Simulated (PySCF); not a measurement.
Run report: CH10GeO2S3Si3, NMR shielding calculation

- system: CH10GeO2S3Si3, SMILES CO[Si@@H]1[S][GeH2][S][Si@H](O[SiH3])S1
- method: GIAO PBE0/6-31G* NMR shielding, non-relativistic, gas phase (PySCF 2.14.0)

The geometry comes from this level: GFN2-xTB. Figures and captions count atoms from 1; the log counts them from 0 in places.

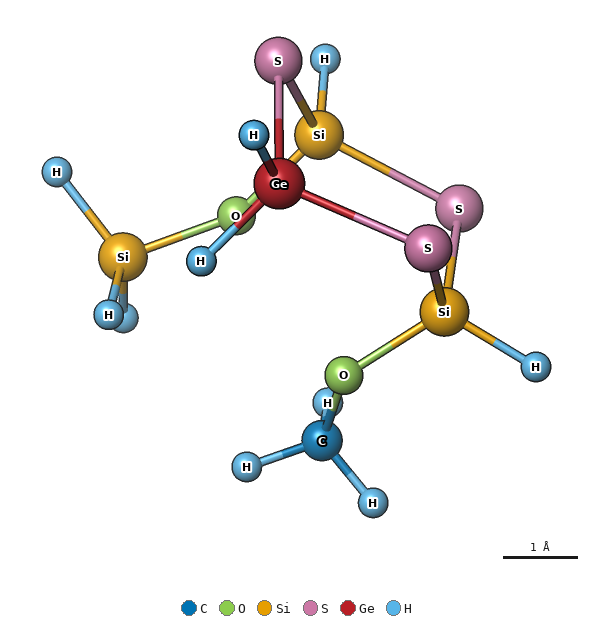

**Figure 1.** The structure as given in the input (ball-and-stick view, seen at a tilt). Sticks mark near contacts. Bond lengths as drawn: C–H 1.09 Å, C–O 1.41 Å, Ge–H 1.52 Å, Ge–S 2.22 Å, H–Si 1.44 to 1.46 Å, O–Si 1.61 to 1.64 Å and S–Si 2.14 to 2.15 Å.

### Key numbers

| quantity | value |
| --- | --- |
| outcome | converged |
| total energy | −4333.246768 hartree |
| HOMO | −7.29 eV |
| LUMO | −0.59 eV |
| dipole moment | 3.91 D |
| isotropic shielding, C | 145.1 ppm |
| isotropic shielding, O | 271.7 to 285.5 ppm |
| isotropic shielding, Si | 390.8 to 426.4 ppm |
| isotropic shielding, S | 685.8 to 716.0 ppm |
| isotropic shielding, Ge | 1547.7 ppm |
| hardware | 1 CPU thread, shared host |
| wall time | 56 s |
| peak memory | 1.4 GiB |

### Remarks

Spin–orbit coupling is left out, which matters for the heavy atoms.

### Input file
```
{"job": {"xc": "PBE0", "basis": "6-31G*", "kind": "nmr", "pop": false}, "charge": 0, "multiplicity": 1}
C      1.466203     1.855793    -0.285426
O      1.599175     0.470858    -0.086194
Si     1.834202    -0.256630     1.339198
S      2.180625    -2.284600     0.766288
Ge     0.382792    -2.557209    -0.500717
S     -1.499914    -2.507213     0.669833
Si    -1.506950    -0.494357     1.422896
O     -1.571643     0.532766     0.189692
Si    -2.041994     0.991337    -1.308207
S      0.157775     0.073565     2.647498
H      1.235810     2.018076    -1.337125
H      2.397584     2.361506    -0.028330
H      0.660530     2.254784     0.332685
H      2.980999     0.181101     2.104382
H      0.353283    -1.602619    -1.682927
H      0.466831    -3.975159    -1.027796
H     -2.675366    -0.390991     2.261551
H     -2.134075     2.441440    -1.173688
H     -3.310386     0.331329    -1.597158
H     -0.980629     0.566900    -2.222448
```

The first line tells a small driver script what to run in PySCF; the rest is the geometry in Å.

Command:
```bash
OMP_NUM_THREADS=1 python <driver script> task.json out
```

### Log
```
coarse grid: 85864 points
cycle   1  E = -4333.0373937769  dE =  7.936e-01  |g| = 1.037e+00  |ddm| = 4.496e+00
cycle   2  E = -4332.7504048611  dE =  2.870e-01  |g| = 1.609e+00  |ddm| = 2.398e+00
cycle   3  E = -4333.2392487228  dE = -4.888e-01  |g| = 1.712e-01  |ddm| = 1.585e+00
cycle   4  E = -4333.2458854514  dE = -6.637e-03  |g| = 5.712e-02  |ddm| = 2.722e-01
cycle   5  E = -4333.2466361175  dE = -7.507e-04  |g| = 1.138e-02  |ddm| = 7.459e-02
cycle   6  E = -4333.2466694434  dE = -3.333e-05  |g| = 2.509e-03  |ddm| = 1.813e-02
cycle   7  E = -4333.2466710935  dE = -1.650e-06  |g| = 6.059e-04  |ddm| = 3.877e-03
final grid: 171400 points
cycle   8  E = -4333.2467678791  dE = -9.430e-08  |g| = 7.275e-04  |ddm| = 3.374e-03
cycle   9  E = -4333.2467677886  dE =  9.042e-08  |g| = 9.623e-04  |ddm| = 2.019e-03
cycle  10  E = -4333.2467680164  dE = -2.277e-07  |g| = 1.012e-04  |ddm| = 1.120e-03
cycle  11  E = -4333.2467680186  dE = -2.183e-09  |g| = 1.148e-05  |ddm| = 1.049e-04
cycle  12  E = -4333.2467680186  dE = -3.274e-11  |g| = 3.772e-06  |ddm| = 2.157e-05
```

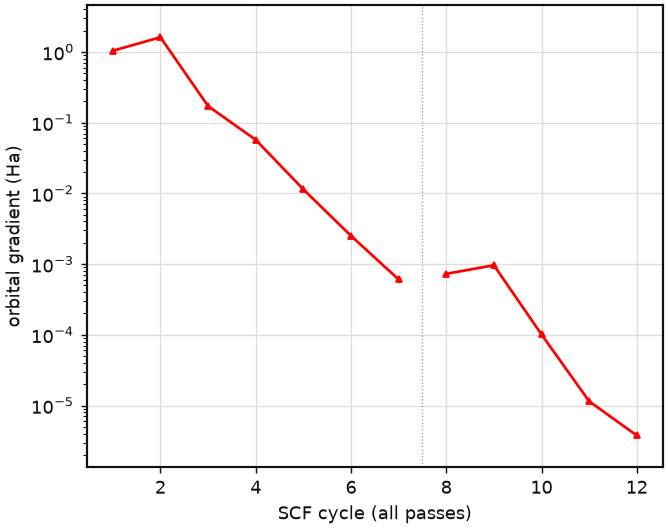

**Figure 2.** Convergence of the self-consistent field: orbital gradient against the SCF cycle. The dotted line marks the change from a coarse to the final integration grid. The first 7 cycles use a coarse grid, the final grid takes over at cycle 8, and the field converges after 12 cycles in all.

```
converged SCF energy = -4333.2467680186

GIAO shielding tensors (ppm)
atom      isotropic    diamagn.    paramagn.     s11        s22        s33       span
  0 C      145.080     247.087    -102.007    117.232    125.959    192.049     74.817
  1 O      285.473     397.829    -112.357    240.714    286.300    329.404     88.690
  2 Si     390.776     883.648    -492.872    346.080    386.830    439.418     93.338
  3 S      716.020    1059.147    -343.127    628.343    677.705    842.012    213.669
  4 Ge    1547.662    2762.552   -1214.890   1403.096   1585.120   1654.769    251.673
  5 S      694.822    1059.486    -364.664    596.290    684.052    804.124    207.834
  6 Si     403.513     882.637    -479.125    365.881    407.942    436.715     70.834
  7 O      271.666     399.910    -128.245    214.051    286.622    314.324    100.274
  8 Si     426.431     882.947    -456.516    395.839    403.597    479.856     84.016
  9 S      685.787    1061.167    -375.380    550.461    706.849    800.051    249.590
 10 H       28.506      31.606      -3.099     24.658     26.402     34.460      9.802
 11 H       28.730      29.592      -0.862     23.784     26.260     36.148     12.364
 12 H       28.362      32.552      -4.190     24.480     27.443     33.164      8.684
 13 H       26.553      29.438      -2.885     22.370     23.374     33.915     11.546
 14 H       25.850      33.184      -7.335     20.580     21.100     35.869     15.289
 15 H       26.637      28.154      -1.517     19.007     21.046     39.857     20.849
 16 H       26.602      28.925      -2.324     22.808     23.141     33.856     11.049
 17 H       27.023      30.336      -3.313     23.316     24.925     32.828      9.512
 18 H       26.948      29.682      -2.734     22.981     25.195     32.669      9.688
 19 H       26.849      33.275      -6.426     23.095     26.913     30.539      7.444
```

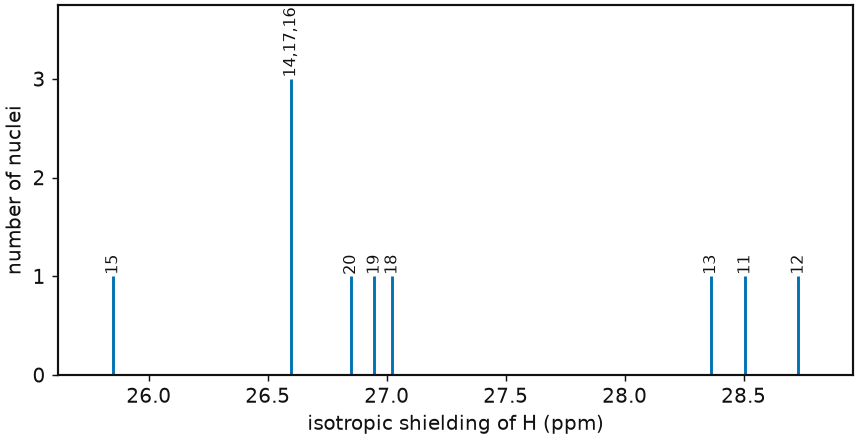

**Figure 3.** Isotropic shieldings of the hydrogen nuclei in this fixed geometry, labelled by atom number; shielding grows to the right, so chemical shift grows to the left. The least shielded is H15 (25.8 ppm), the most shielded H12 (28.7 ppm).

Hardware: one thread of Intel Xeon Platinum 8488C. The machine was shared with other jobs.
